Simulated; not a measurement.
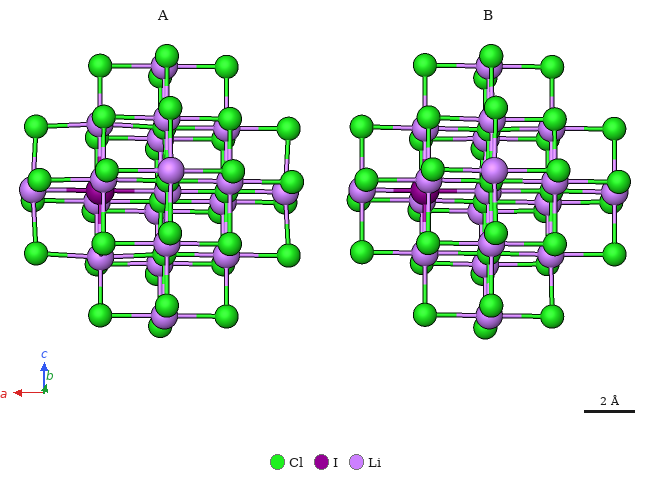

Two geometries of a defect cell of composition Cl₃₁ILi₃₂ (cell charge −1), drawn at one scale. One is the start of a relaxation, the other its converged end. A ball-and-stick model of the atoms within 5.8 Å of the atom that moves most (axes of the cell of the calculation (origin shifted)), seen from a free direction.

These are results of an electronic-structure code, DFT, PBEsol, PAW, plane waves, not measurements. Set-up: plane-wave cutoff 420 eV; k-point mesh 1 × 1 × 1; mesh shifted by (0.25, 0.25, 0.25); collinear spin; atoms relaxed in a fixed cell; force threshold 0.03 eV/Å; at most 80 steps.

**Which geometry has the lower energy?**

Structure A is the relaxed one. The atoms of the start lie slightly off their symmetric places, so part of the fall in energy undoes that. The largest moves, 0.18 Å, are those of Li atoms. By element the largest moves are Li 0.18 Å, Cl 0.10 Å, I 0.02 Å. The cell doesn't change. Among the contacts that change: Cl–Li 2.563 → 2.361 Å, I–Li 2.517 → 2.706 Å, Cl–Li 2.533 → 2.360 Å, I–Li 2.539 → 2.706 Å. Among the angles between lasting bonds that change: Li–Cl–Li 89.8° → 95.8°, Cl–Li–Cl 179.5° → 174.2°, Li–Cl–Li 92.0° → 87.1°. After 2 geometry steps the energy has fallen by 0.461 eV per cell of the calculation. The largest force component goes from 0.74 to 0.023 eV/Å.

Limits of the set-up: the cell is charged, on a uniform background, and energies carry no finite-size correction.

The PBEsol relaxation behind this (64 atoms in its input) took 2.9 s of wall time on one NVIDIA GB200 GPU, with 8 threads of Arm Neoverse V2. Command: `dft run in.yaml --threads 8 --pin off --max-ram 118750MiB --runs-dir r --events-out ev --progress --plain --backend cuda --devices 0, --max-vram 170GiB`. The host was shared, so the time is rough. The program was a development build.
